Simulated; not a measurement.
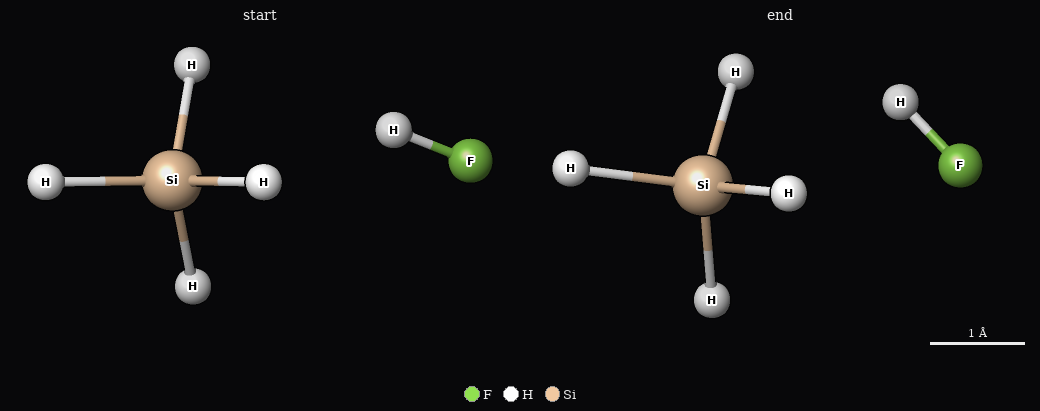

The structure of SiH5F (coarse preliminary run) before (left) and after (right) a relaxation, at one scale.

Style: ball-and-stick. Shown at a tilt.

Theory: RKS PBE-D4/def2-SVP.

Input
```yaml
crystal:
  periodic: [false, false, false]
  atoms:
    - {symbol: F, position_ang: [0.106000, -0.131600, -2.626000]}
    - {symbol: H, position_ang: [-0.261600, 0.062400, -1.788400]}
    - {symbol: Si, position_ang: [0.041700, 0.010000, 0.898400]}
    - {symbol: H, position_ang: [-0.091900, 0.034700, 2.348500]}
    - {symbol: H, position_ang: [-1.279900, 0.187400, 0.275400]}
    - {symbol: H, position_ang: [0.587300, -1.267700, 0.449200]}
    - {symbol: H, position_ang: [0.898400, 1.104800, 0.442700]}
basis:
  gaussian: {orbitals: def2-SVP}
hamiltonian: {xc: pbe, dispersion: d4}
relax: {f_tol: 0.03, max_steps: 250}
```

Command:
```bash
dft run in.yaml --threads 2 --pin off --events-out ev --progress --plain --max-ram 5222MiB
```

**Describe what moved and what it gained.**

The energy falls by 0.190 eV in 11 geometry steps. The largest force component goes from 0.83 to 0.012 eV/Å. The forces were under the threshold at step 9 (counted from 0), but the run went on from there. F1 moves most after the best rigid fit: 0.41 Å. Largest moves by element: F 0.41 Å, H 0.37 Å, Si 0.13 Å. Among the contacts that change: Si3–H4 1.456 → 1.503 Å, Si3–H5 1.472 → 1.512 Å. Bond angles that change, for instance: H4–Si3–H5 109.7° → 107.1°. The run took 6 s on 2 threads of Arm Neoverse V2 (shared host).

Limits of the set-up: the start holds two separate molecules, 2.3 Å apart at their closest, whose relative position is a soft coordinate.
